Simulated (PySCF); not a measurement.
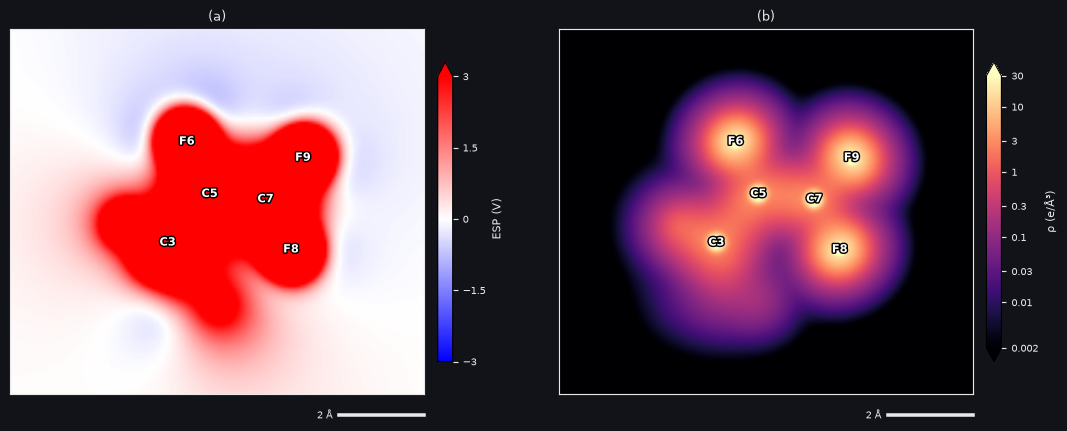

*C$_{5}$H$_{7}$F$_{3}$O. (a) electrostatic potential; (b) total electron density on the plane of atoms F8, C7 and F9.*

Geometry: GFN2-xTB, NEB image 0 of 0 to 8.

All numbers below come from PBE0/pcSseg-1, SCF density, gas phase, non-relativistic in PySCF.

```xyz
16

C    -1.8768    0.1664   -0.3316
C    -0.9045   -0.7299    0.4233
C     0.1937    0.0719    1.1420
O     0.9933   -0.7417    1.9552
C     1.0199    0.8626    0.1454
F     0.7384    2.1745    0.0579
C     1.9739    0.3627   -0.6293
F     2.2997   -0.9296   -0.6215
F     2.7196    1.0261   -1.4972
H    -1.3647    0.7319   -1.1065
H    -2.3550    0.8694    0.3461
H    -2.6484   -0.4359   -0.8032
H    -1.4393   -1.3045    1.1815
H    -0.4326   -1.4350   -0.2661
H    -0.2646    0.8016    1.8188
H     1.3399   -1.4816    1.4412
```

### Describe what can be read from this map.

- The plane passes through C and F nuclei.
- C–F (1.32 Å): ρ is about 2.4 e/Å³ halfway.
- C–C (1.33 Å): ρ at the midpoint is about 2.3 e/Å³.
- C–C (1.52 Å): ρ at the midpoint is about 1.7 e/Å³.
- Outside the dense part of the molecule the potential is most negative (−0.7 V) near F6.

Cost: the PBE0/pcSseg-1 NMR shielding run behind this (16 atoms in its input) took 30 s of wall time on one thread of Intel Xeon Platinum 8581C, with a peak memory of 0.84 GiB. The host was shared with other jobs, which can slow a run.
